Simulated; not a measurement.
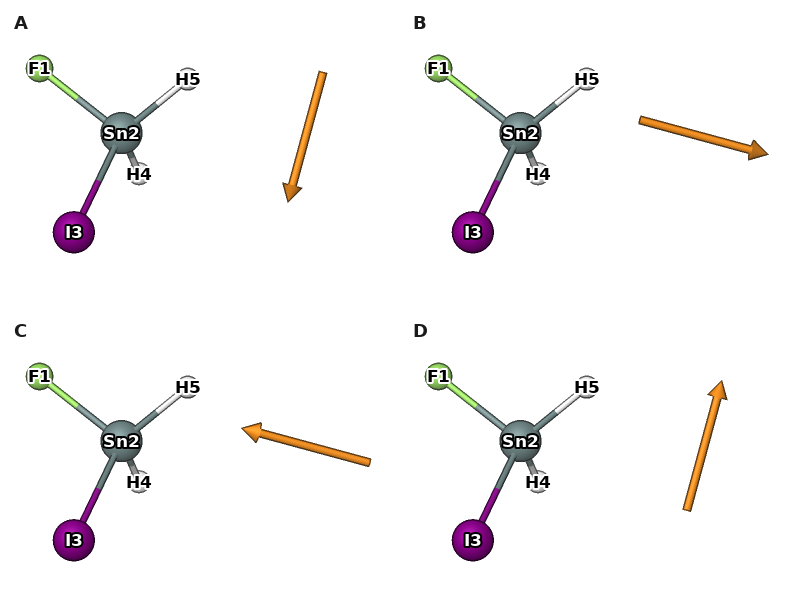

The same molecule four times, each with an arrow. The computed structure is the end point of a PBE0-D4/def2-TZVP optimisation. No frequency run is at hand to confirm it as a minimum. Level of theory: RKS PBE0-D4/def2-TZVP, core potentials on I, Sn.

Question: Which arrow points along the dipole moment, from the negative to the positive end?

Answer: B. The dipole moment is 2.59 D; it points from the side of F1 to the side of H4, H5 (the outermost atoms at the two ends).

The PBE0-D4/def2-TZVP relaxation behind this (5 atoms in its input) took 6 s (wall time) on 4 threads (processor not recorded). The program was a development build.
